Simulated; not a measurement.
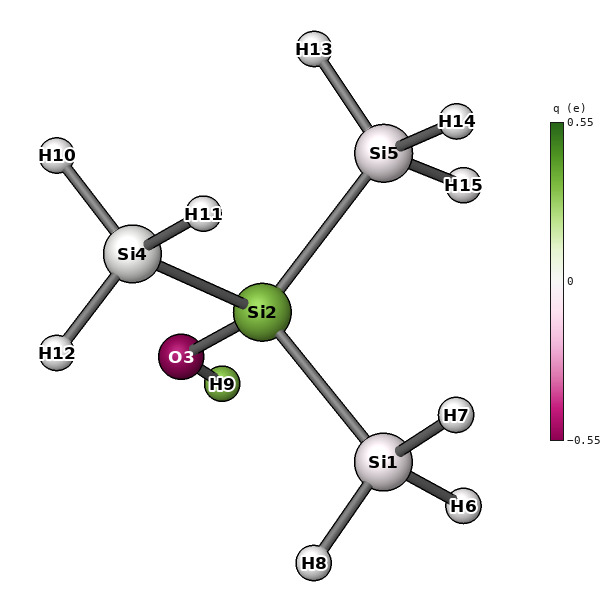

Atoms are coloured by their Mulliken charges. The geometry was computed by an optimisation with PBE0-D4/def2-TZVP. No frequency run is at hand to confirm it as a minimum. Method: RKS PBE0-D4/def2-TZVP.

List the Mulliken charges.

```csv
atom,value (e)
Si1,−0.04
Si2,0.33
O3,−0.52
Si4,0.00
Si5,−0.04
H6,−0.01
H7,0.00
H8,0.00
H9,0.32
H10,0.00
H11,−0.01
H12,0.00
H13,0.00
H14,0.00
H15,−0.01
```

Mulliken values depend strongly on the basis set and can even reverse the polarity of a bond.

The PBE0-D4/def2-TZVP relaxation behind this (15 atoms in its input) took 8 s on one NVIDIA H100 GPU, with 6 threads (processor not recorded). The GPU was shared, so the time is rough. The program was a development build.
